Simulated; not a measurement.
**CH$_{7}$GaO: molecular dynamics (part 1 of 4)**

The run: molecular dynamics of CH$_{7}$GaO. Method and program: RKS B3LYP-D4/def2-SVP.

It belongs to a series of runs on one base structure; here: dynamics from the highest image of the converged band.

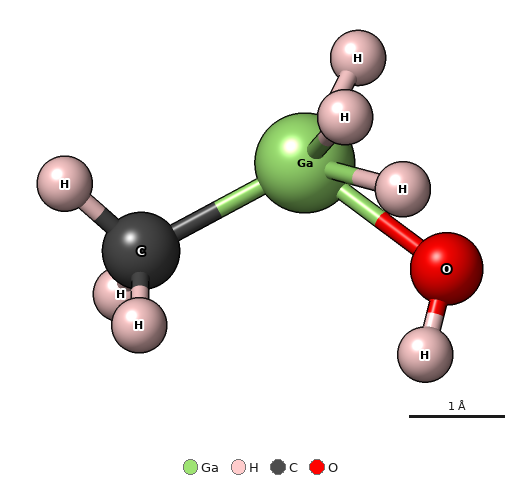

The starting structure (ball-and-stick view, seen at a tilt). Sticks mark near contacts.

## The input
```yaml
crystal:
  periodic: [false, false, false]
  atoms:
    - { symbol: Ga, position_ang: [0.04357, -0.22362, -0.159943] }
    - { symbol: H, position_ang: [-0.191561, -0.153452, 1.709316] }
    - { symbol: H, position_ang: [1.439959, 0.397146, -0.475542] }
    - { symbol: C, position_ang: [-1.720424, 0.020176, -1.007802] }
    - { symbol: H, position_ang: [-2.474769, -0.644719, -0.559479] }
    - { symbol: H, position_ang: [-2.060926, 1.059858, -0.880003] }
    - { symbol: H, position_ang: [-1.66909, -0.18618, -2.088827] }
    - { symbol: O, position_ang: [0.296995, -2.038412, 0.618499] }
    - { symbol: H, position_ang: [-0.435783, -2.658351, 0.490917] }
    - { symbol: H, position_ang: [-0.017271, -1.120245, 1.489765] }
basis:
  gaussian: { orbitals: def2-SVP }
hamiltonian:
  xc: b3lyp
  dispersion: d4
md:
  timestep: 0.5
  n_steps: 200
  ensemble: nve
  temperature: 300.0
  initial_velocities: maxwell_boltzmann
  seed: 11576
```

Run on 2 threads of Arm Neoverse V1, 24 GiB of memory available, shared host.

Launch command:
```bash
dft run input.yaml --threads 2 --pin off --max-ram 3072MiB --backend cpu --events-out ev --progress --plain --runs-dir out
```

## What the program printed
```
Engine: dft, aarch64-unknown-linux-gnu
Functional definition: B3LYP
  parameter a0 = 0.2
  parameter ax = 0.72
  parameter ac = 0.81
  exchange = (1 - a0 - ax)*slater_x + ax*b88_x + a0*exact_x
  correlation = (1 - ac)*vwn_rpa_c + ac*lyp_c
1028 factors; integrals over basis functions are off by at most 3.6e-4 eV
mean field evaluation 1: about -55557.8315 eV, gradient 7.0e1 eV
mean field evaluation 2: about -55539.3273 eV, gradient 1.2e2 eV
mean field evaluation 4: about -55567.5241 eV, gradient 6.4e0 eV
mean field evaluation 8: about -55567.6194 eV, gradient 7.4e-2 eV
mean field -55567.61945198 eV, -2042.0723497751 hartree, gradient 4.9e-5 eV, S^2 0.000000; 0 other end points of the search recorded, 0 dependent functions left out
the calculation of the forces begins
reference -55567.61969937 eV, -2042.0723588663 hartree; 26, 26 occupied and 69, 69 virtual orbitals, 1028 factors
md step     0: t =     0.00 fs  T =   300.0 K  F+E_penalty+E_count = -55567.87058493 eV  E_kin = 0.310224 eV  conserved = -55567.56036093 eV  (24 SCF iters)
these checks for a lower state are left out or cut short: starts, cluster_reference, orbital_swaps, neighbouring_geometries, increment
1028 factors; integrals over basis functions are off by at most 3.5e-4 eV
mean field evaluation 16: about -55567.6045 eV, gradient 3.7e-3 eV
mean field -55567.60990223 eV, -2042.0719988281 hartree, gradient 5.7e-5 eV, S^2 0.000000; 0 other end points of the search recorded, 0 dependent functions left out
the calculation of the forces begins
reference -55567.61015036 eV, -2042.0720079466 hartree; 26, 26 occupied and 69, 69 virtual orbitals, 1028 factors
md step     1: t =     0.50 fs  T =   290.6 K  F+E_penalty+E_count = -55567.86072005 eV  E_kin = 0.300545 eV  conserved = -55567.56017532 eV  (25 SCF iters, 3 dispersion substeps)
[... from here on the SCF iterations and repeated set-up lines of each step are left out, up to the last step ...]
md step     2: t =     1.00 fs  T =   265.5 K  F+E_penalty+E_count = -55567.83420624 eV  E_kin = 0.274580 eV  conserved = -55567.55962605 eV  (26 SCF iters, 3 dispersion substeps)
md step     3: t =     1.50 fs  T =   232.8 K  F+E_penalty+E_count = -55567.79968940 eV  E_kin = 0.240777 eV  conserved = -55567.55891244 eV  (27 SCF iters, 3 dispersion substeps)
md step     4: t =     2.00 fs  T =   203.1 K  F+E_penalty+E_count = -55567.76833210 eV  E_kin = 0.210023 eV  conserved = -55567.55830958 eV  (26 SCF iters, 3 dispersion substeps)
md step     5: t =     2.50 fs  T =   185.1 K  F+E_penalty+E_count = -55567.74952022 eV  E_kin = 0.191455 eV  conserved = -55567.55806534 eV  (25 SCF iters, 3 dispersion substeps)
md step     6: t =     3.00 fs  T =   182.6 K  F+E_penalty+E_count = -55567.74706401 eV  E_kin = 0.188786 eV  conserved = -55567.55827834 eV  (26 SCF iters, 3 dispersion substeps)
md step     7: t =     3.50 fs  T =   192.3 K  F+E_penalty+E_count = -55567.75770797 eV  E_kin = 0.198868 eV  conserved = -55567.55884020 eV  (26 SCF iters, 3 dispersion substeps)
md step     8: t =     4.00 fs  T =   206.3 K  F+E_penalty+E_count = -55567.77279125 eV  E_kin = 0.213302 eV  conserved = -55567.55948964 eV  (26 SCF iters, 3 dispersion substeps)
md step     9: t =     4.50 fs  T =   215.0 K  F+E_penalty+E_count = -55567.78226152 eV  E_kin = 0.222323 eV  conserved = -55567.55993885 eV  (26 SCF iters, 3 dispersion substeps)
md step    10: t =     5.00 fs  T =   211.9 K  F+E_penalty+E_count = -55567.77913188 eV  E_kin = 0.219134 eV  conserved = -55567.55999809 eV  (26 SCF iters, 3 dispersion substeps)
md step    11: t =     5.50 fs  T =   196.1 K  F+E_penalty+E_count = -55567.76243954 eV  E_kin = 0.202787 eV  conserved = -55567.55965289 eV  (26 SCF iters, 3 dispersion substeps)
md step    12: t =     6.00 fs  T =   172.5 K  F+E_penalty+E_count = -55567.73746347 eV  E_kin = 0.178385 eV  conserved = -55567.55907798 eV  (26 SCF iters, 3 dispersion substeps)
md step    13: t =     6.50 fs  T =   149.4 K  F+E_penalty+E_count = -55567.71301880 eV  E_kin = 0.154460 eV  conserved = -55567.55855832 eV  (26 SCF iters, 3 dispersion substeps)
md step    14: t =     7.00 fs  T =   134.2 K  F+E_penalty+E_count = -55567.69709614 eV  E_kin = 0.138771 eV  conserved = -55567.55832482 eV  (27 SCF iters, 3 dispersion substeps)
md step    15: t =     7.50 fs  T =   130.5 K  F+E_penalty+E_count = -55567.69332702 eV  E_kin = 0.134911 eV  conserved = -55567.55841632 eV  (26 SCF iters, 3 dispersion substeps)
md step    16: t =     8.00 fs  T =   137.0 K  F+E_penalty+E_count = -55567.70031972 eV  E_kin = 0.141625 eV  conserved = -55567.55869515 eV  (26 SCF iters, 3 dispersion substeps)
md step    17: t =     8.50 fs  T =   149.6 K  F+E_penalty+E_count = -55567.71368359 eV  E_kin = 0.154696 eV  conserved = -55567.55898749 eV  (27 SCF iters, 3 dispersion substeps)
md step    18: t =     9.00 fs  T =   163.9 K  F+E_penalty+E_count = -55567.72869431 eV  E_kin = 0.169492 eV  conserved = -55567.55920238 eV  (26 SCF iters, 3 dispersion substeps)
md step    19: t =     9.50 fs  T =   176.4 K  F+E_penalty+E_count = -55567.74180278 eV  E_kin = 0.182463 eV  conserved = -55567.55933975 eV  (26 SCF iters, 3 dispersion substeps)
md step    20: t =    10.00 fs  T =   185.0 K  F+E_penalty+E_count = -55567.75077182 eV  E_kin = 0.191343 eV  conserved = -55567.55942834 eV  (26 SCF iters, 3 dispersion substeps)
md step    21: t =    10.50 fs  T =   188.4 K  F+E_penalty+E_count = -55567.75430367 eV  E_kin = 0.194833 eV  conserved = -55567.55947063 eV  (26 SCF iters, 3 dispersion substeps)
md step    22: t =    11.00 fs  T =   186.2 K  F+E_penalty+E_count = -55567.75198015 eV  E_kin = 0.192546 eV  conserved = -55567.55943429 eV  (26 SCF iters, 3 dispersion substeps)
md step    23: t =    11.50 fs  T =   179.3 K  F+E_penalty+E_count = -55567.74467550 eV  E_kin = 0.185390 eV  conserved = -55567.55928505 eV  (26 SCF iters, 3 dispersion substeps)
md step    24: t =    12.00 fs  T =   170.1 K  F+E_penalty+E_count = -55567.73496058 eV  E_kin = 0.175923 eV  conserved = -55567.55903786 eV  (27 SCF iters, 3 dispersion substeps)
md step    25: t =    12.50 fs  T =   162.5 K  F+E_penalty+E_count = -55567.72677738 eV  E_kin = 0.167997 eV  conserved = -55567.55878047 eV  (26 SCF iters, 3 dispersion substeps)
md step    26: t =    13.00 fs  T =   160.0 K  F+E_penalty+E_count = -55567.72407340 eV  E_kin = 0.165438 eV  conserved = -55567.55863586 eV  (27 SCF iters, 3 dispersion substeps)
md step    27: t =    13.50 fs  T =   164.7 K  F+E_penalty+E_count = -55567.72899638 eV  E_kin = 0.170324 eV  conserved = -55567.55867267 eV  (25 SCF iters, 3 dispersion substeps)
md step    28: t =    14.00 fs  T =   176.1 K  F+E_penalty+E_count = -55567.74098090 eV  E_kin = 0.182137 eV  conserved = -55567.55884412 eV  (25 SCF iters, 3 dispersion substeps)
md step    29: t =    14.50 fs  T =   192.1 K  F+E_penalty+E_count = -55567.75768487 eV  E_kin = 0.198651 eV  conserved = -55567.55903389 eV  (25 SCF iters, 3 dispersion substeps)
md step    30: t =    15.00 fs  T =   210.6 K  F+E_penalty+E_count = -55567.77693760 eV  E_kin = 0.217751 eV  conserved = -55567.55918681 eV  (26 SCF iters, 3 dispersion substeps)
md step    31: t =    15.50 fs  T =   229.9 K  F+E_penalty+E_count = -55567.79709690 eV  E_kin = 0.237744 eV  conserved = -55567.55935251 eV  (27 SCF iters, 3 dispersion substeps)
md step    32: t =    16.00 fs  T =   247.6 K  F+E_penalty+E_count = -55567.81560116 eV  E_kin = 0.256047 eV  conserved = -55567.55955442 eV  (26 SCF iters, 3 dispersion substeps)
md step    33: t =    16.50 fs  T =   260.3 K  F+E_penalty+E_count = -55567.82888033 eV  E_kin = 0.269181 eV  conserved = -55567.55969895 eV  (26 SCF iters, 3 dispersion substeps)
md step    34: t =    17.00 fs  T =   265.7 K  F+E_penalty+E_count = -55567.83438886 eV  E_kin = 0.274745 eV  conserved = -55567.55964418 eV  (26 SCF iters, 3 dispersion substeps)
md step    35: t =    17.50 fs  T =   264.6 K  F+E_penalty+E_count = -55567.83290942 eV  E_kin = 0.273582 eV  conserved = -55567.55932789 eV  (26 SCF iters, 3 dispersion substeps)
md step    36: t =    18.00 fs  T =   261.6 K  F+E_penalty+E_count = -55567.82938324 eV  E_kin = 0.270550 eV  conserved = -55567.55883302 eV  (26 SCF iters, 3 dispersion substeps)
md step    37: t =    18.50 fs  T =   264.2 K  F+E_penalty+E_count = -55567.83152547 eV  E_kin = 0.273170 eV  conserved = -55567.55835521 eV  (26 SCF iters, 3 dispersion substeps)
md step    38: t =    19.00 fs  T =   279.2 K  F+E_penalty+E_count = -55567.84676768 eV  E_kin = 0.288663 eV  conserved = -55567.55810421 eV  (25 SCF iters, 3 dispersion substeps)
md step    39: t =    19.50 fs  T =   310.2 K  F+E_penalty+E_count = -55567.87901420 eV  E_kin = 0.320817 eV  conserved = -55567.55819741 eV  (26 SCF iters, 3 dispersion substeps)
md step    40: t =    20.00 fs  T =   356.1 K  F+E_penalty+E_count = -55567.92680972 eV  E_kin = 0.368199 eV  conserved = -55567.55861078 eV  (26 SCF iters, 3 dispersion substeps)
md step    41: t =    20.50 fs  T =   410.5 K  F+E_penalty+E_count = -55567.98369045 eV  E_kin = 0.424484 eV  conserved = -55567.55920685 eV  (26 SCF iters, 3 dispersion substeps)
md step    42: t =    21.00 fs  T =   464.7 K  F+E_penalty+E_count = -55568.04032667 eV  E_kin = 0.480525 eV  conserved = -55567.55980151 eV  (26 SCF iters, 3 dispersion substeps)
md step    43: t =    21.50 fs  T =   509.9 K  F+E_penalty+E_count = -55568.08746080 eV  E_kin = 0.527247 eV  conserved = -55567.56021334 eV  (26 SCF iters, 3 dispersion substeps)
md step    44: t =    22.00 fs  T =   540.1 K  F+E_penalty+E_count = -55568.11882435 eV  E_kin = 0.558535 eV  conserved = -55567.56028962 eV  (26 SCF iters, 3 dispersion substeps)
md step    45: t =    22.50 fs  T =   554.6 K  F+E_penalty+E_count = -55568.13348806 eV  E_kin = 0.573538 eV  conserved = -55567.55995032 eV  (26 SCF iters, 3 dispersion substeps)
md step    46: t =    23.00 fs  T =   558.6 K  F+E_penalty+E_count = -55568.13692760 eV  E_kin = 0.577661 eV  conserved = -55567.55926625 eV  (26 SCF iters, 3 dispersion substeps)
md step    47: t =    23.50 fs  T =   562.1 K  F+E_penalty+E_count = -55568.13977555 eV  E_kin = 0.581264 eV  conserved = -55567.55851155 eV  (26 SCF iters, 3 dispersion substeps)
md step    48: t =    24.00 fs  T =   575.9 K  F+E_penalty+E_count = -55568.15362915 eV  E_kin = 0.595544 eV  conserved = -55567.55808500 eV  (25 SCF iters, 3 dispersion substeps)
md step    49: t =    24.50 fs  T =   606.2 K  F+E_penalty+E_count = -55568.18508380 eV  E_kin = 0.626811 eV  conserved = -55567.55827243 eV  (25 SCF iters, 3 dispersion substeps)
md step    50: t =    25.00 fs  T =   650.2 K  F+E_penalty+E_count = -55568.23142589 eV  E_kin = 0.672408 eV  conserved = -55567.55901830 eV  (25 SCF iters, 3 dispersion substeps)
md step    51: t =    25.50 fs  T =   697.7 K  F+E_penalty+E_count = -55568.28141955 eV  E_kin = 0.721495 eV  conserved = -55567.55992502 eV  (25 SCF iters, 3 dispersion substeps)
md step    52: t =    26.00 fs  T =   735.8 K  F+E_penalty+E_count = -55568.32132824 eV  E_kin = 0.760833 eV  conserved = -55567.56049560 eV  (26 SCF iters, 3 dispersion substeps)
md step    53: t =    26.50 fs  T =   756.3 K  F+E_penalty+E_count = -55568.34251522 eV  E_kin = 0.782087 eV  conserved = -55567.56042869 eV  (26 SCF iters, 3 dispersion substeps)
md step    54: t =    27.00 fs  T =   760.3 K  F+E_penalty+E_count = -55568.34601631 eV  E_kin = 0.786213 eV  conserved = -55567.55980301 eV  (25 SCF iters, 3 dispersion substeps)
md step    55: t =    27.50 fs  T =   756.5 K  F+E_penalty+E_count = -55568.34129874 eV  E_kin = 0.782259 eV  conserved = -55567.55903986 eV  (26 SCF iters, 3 dispersion substeps)
md step    56: t =    28.00 fs  T =   755.6 K  F+E_penalty+E_count = -55568.33992115 eV  E_kin = 0.781323 eV  conserved = -55567.55859807 eV  (27 SCF iters, 3 dispersion substeps)
md step    57: t =    28.50 fs  T =   764.0 K  F+E_penalty+E_count = -55568.34869785 eV  E_kin = 0.790082 eV  conserved = -55567.55861609 eV  (26 SCF iters, 3 dispersion substeps)
md step    58: t =    29.00 fs  T =   782.0 K  F+E_penalty+E_count = -55568.36751364 eV  E_kin = 0.808628 eV  conserved = -55567.55888520 eV  (26 SCF iters, 3 dispersion substeps)
md step    59: t =    29.50 fs  T =   805.6 K  F+E_penalty+E_count = -55568.39224605 eV  E_kin = 0.833103 eV  conserved = -55567.55914307 eV  (26 SCF iters, 3 dispersion substeps)
md step    60: t =    30.00 fs  T =   831.1 K  F+E_penalty+E_count = -55568.41873835 eV  E_kin = 0.859454 eV  conserved = -55567.55928432 eV  (26 SCF iters, 3 dispersion substeps)
md step    61: t =    30.50 fs  T =   856.1 K  F+E_penalty+E_count = -55568.44460171 eV  E_kin = 0.885267 eV  conserved = -55567.55933483 eV  (26 SCF iters, 3 dispersion substeps)
md step    62: t =    31.00 fs  T =   879.7 K  F+E_penalty+E_count = -55568.46897826 eV  E_kin = 0.909644 eV  conserved = -55567.55933451 eV  (26 SCF iters, 3 dispersion substeps)
md step    63: t =    31.50 fs  T =   901.9 K  F+E_penalty+E_count = -55568.49189536 eV  E_kin = 0.932594 eV  conserved = -55567.55930165 eV  (26 SCF iters, 3 dispersion substeps)
md step    64: t =    32.00 fs  T =   923.2 K  F+E_penalty+E_count = -55568.51393569 eV  E_kin = 0.954650 eV  conserved = -55567.55928607 eV  (26 SCF iters, 3 dispersion substeps)
md step    65: t =    32.50 fs  T =   943.9 K  F+E_penalty+E_count = -55568.53549967 eV  E_kin = 0.976106 eV  conserved = -55567.55939398 eV  (26 SCF iters, 3 dispersion substeps)
md step    66: t =    33.00 fs  T =   962.7 K  F+E_penalty+E_count = -55568.55518792 eV  E_kin = 0.995511 eV  conserved = -55567.55967718 eV  (26 SCF iters, 3 dispersion substeps)
md step    67: t =    33.50 fs  T =   975.8 K  F+E_penalty+E_count = -55568.56900204 eV  E_kin = 1.009011 eV  conserved = -55567.55999109 eV  (26 SCF iters, 3 dispersion substeps)
md step    68: t =    34.00 fs  T =   979.2 K  F+E_penalty+E_count = -55568.57256779 eV  E_kin = 1.012527 eV  conserved = -55567.56004118 eV  (25 SCF iters, 3 dispersion substeps)
md step    69: t =    34.50 fs  T =   972.7 K  F+E_penalty+E_count = -55568.56553023 eV  E_kin = 1.005879 eV  conserved = -55567.55965087 eV  (25 SCF iters, 3 dispersion substeps)
md step    70: t =    35.00 fs  T =   962.2 K  F+E_penalty+E_count = -55568.55400398 eV  E_kin = 0.994983 eV  conserved = -55567.55902073 eV  (25 SCF iters, 3 dispersion substeps)
md step    71: t =    35.50 fs  T =   956.2 K  F+E_penalty+E_count = -55568.54745172 eV  E_kin = 0.988807 eV  conserved = -55567.55864512 eV  (25 SCF iters, 3 dispersion substeps)
md step    72: t =    36.00 fs  T =   959.9 K  F+E_penalty+E_count = -55568.55141801 eV  E_kin = 0.992564 eV  conserved = -55567.55885427 eV  (25 SCF iters, 3 dispersion substeps)
md step    73: t =    36.50 fs  T =   970.2 K  F+E_penalty+E_count = -55568.56274322 eV  E_kin = 1.003278 eV  conserved = -55567.55946553 eV  (25 SCF iters, 3 dispersion substeps)
md step    74: t =    37.00 fs  T =   978.8 K  F+E_penalty+E_count = -55568.57214275 eV  E_kin = 1.012142 eV  conserved = -55567.56000037 eV  (26 SCF iters, 3 dispersion substeps)
md step    75: t =    37.50 fs  T =   977.7 K  F+E_penalty+E_count = -55568.57119863 eV  E_kin = 1.011044 eV  conserved = -55567.56015471 eV  (26 SCF iters, 3 dispersion substeps)
md step    76: t =    38.00 fs  T =   964.3 K  F+E_penalty+E_count = -55568.55710580 eV  E_kin = 0.997146 eV  conserved = -55567.55995981 eV  (26 SCF iters, 3 dispersion substeps)
md step    77: t =    38.50 fs  T =   940.8 K  F+E_penalty+E_count = -55568.53250448 eV  E_kin = 0.972888 eV  conserved = -55567.55961636 eV  (25 SCF iters, 3 dispersion substeps)
md step    78: t =    39.00 fs  T =   912.2 K  F+E_penalty+E_count = -55568.50255416 eV  E_kin = 0.943266 eV  conserved = -55567.55928842 eV  (25 SCF iters, 3 dispersion substeps)
md step    79: t =    39.50 fs  T =   883.3 K  F+E_penalty+E_count = -55568.47239834 eV  E_kin = 0.913370 eV  conserved = -55567.55902833 eV  (25 SCF iters, 3 dispersion substeps)
md step    80: t =    40.00 fs  T =   858.2 K  F+E_penalty+E_count = -55568.44631198 eV  E_kin = 0.887476 eV  conserved = -55567.55883616 eV  (25 SCF iters, 3 dispersion substeps)
md step    81: t =    40.50 fs  T =   840.2 K  F+E_penalty+E_count = -55568.42757329 eV  E_kin = 0.868827 eV  conserved = -55567.55874591 eV  (25 SCF iters, 3 dispersion substeps)
md step    82: t =    41.00 fs  T =   830.6 K  F+E_penalty+E_count = -55568.41776210 eV  E_kin = 0.858941 eV  conserved = -55567.55882139 eV  (25 SCF iters, 3 dispersion substeps)
md step    83: t =    41.50 fs  T =   828.5 K  F+E_penalty+E_count = -55568.41580036 eV  E_kin = 0.856746 eV  conserved = -55567.55905454 eV  (24 SCF iters, 3 dispersion substeps)
md step    84: t =    42.00 fs  T =   830.6 K  F+E_penalty+E_count = -55568.41825850 eV  E_kin = 0.858958 eV  conserved = -55567.55930062 eV  (24 SCF iters, 3 dispersion substeps)
md step    85: t =    42.50 fs  T =   833.7 K  F+E_penalty+E_count = -55568.42153334 eV  E_kin = 0.862122 eV  conserved = -55567.55941140 eV  (23 SCF iters, 3 dispersion substeps)
md step    86: t =    43.00 fs  T =   835.9 K  F+E_penalty+E_count = -55568.42385818 eV  E_kin = 0.864412 eV  conserved = -55567.55944585 eV  (23 SCF iters, 3 dispersion substeps)
md step    87: t =    43.50 fs  T =   836.3 K  F+E_penalty+E_count = -55568.42440674 eV  E_kin = 0.864814 eV  conserved = -55567.55959224 eV  (24 SCF iters, 3 dispersion substeps)
md step    88: t =    44.00 fs  T =   832.6 K  F+E_penalty+E_count = -55568.42078625 eV  E_kin = 0.860958 eV  conserved = -55567.55982868 eV  (24 SCF iters, 3 dispersion substeps)
md step    89: t =    44.50 fs  T =   821.6 K  F+E_penalty+E_count = -55568.40948084 eV  E_kin = 0.849606 eV  conserved = -55567.55987438 eV  (25 SCF iters, 3 dispersion substeps)
md step    90: t =    45.00 fs  T =   802.9 K  F+E_penalty+E_count = -55568.38984067 eV  E_kin = 0.830298 eV  conserved = -55567.55954247 eV  (25 SCF iters, 3 dispersion substeps)
md step    91: t =    45.50 fs  T =   781.2 K  F+E_penalty+E_count = -55568.36679348 eV  E_kin = 0.807822 eV  conserved = -55567.55897188 eV  (24 SCF iters, 3 dispersion substeps)
md step    92: t =    46.00 fs  T =   764.3 K  F+E_penalty+E_count = -55568.34885931 eV  E_kin = 0.790358 eV  conserved = -55567.55850099 eV  (24 SCF iters, 3 dispersion substeps)
md step    93: t =    46.50 fs  T =   758.9 K  F+E_penalty+E_count = -55568.34311432 eV  E_kin = 0.784714 eV  conserved = -55567.55840024 eV  (23 SCF iters, 3 dispersion substeps)
md step    94: t =    47.00 fs  T =   766.2 K  F+E_penalty+E_count = -55568.35103043 eV  E_kin = 0.792312 eV  conserved = -55567.55871800 eV  (23 SCF iters, 3 dispersion substeps)
md step    95: t =    47.50 fs  T =   781.8 K  F+E_penalty+E_count = -55568.36771532 eV  E_kin = 0.808421 eV  conserved = -55567.55929404 eV  (23 SCF iters, 3 dispersion substeps)
md step    96: t =    48.00 fs  T =   797.3 K  F+E_penalty+E_count = -55568.38438910 eV  E_kin = 0.824519 eV  conserved = -55567.55986978 eV  (23 SCF iters, 3 dispersion substeps)
md step    97: t =    48.50 fs  T =   804.7 K  F+E_penalty+E_count = -55568.39232489 eV  E_kin = 0.832130 eV  conserved = -55567.56019532 eV  (24 SCF iters, 3 dispersion substeps)
md step    98: t =    49.00 fs  T =   799.3 K  F+E_penalty+E_count = -55568.38666875 eV  E_kin = 0.826560 eV  conserved = -55567.56010881 eV  (24 SCF iters, 3 dispersion substeps)
```

Run time: the B3LYP-D4/def2-SVP dynamics run behind this (10 atoms in its input) took 7.2 min (wall time) on 2 threads of Arm Neoverse V1. The machine was shared, so the time is rough. The program was a development build.
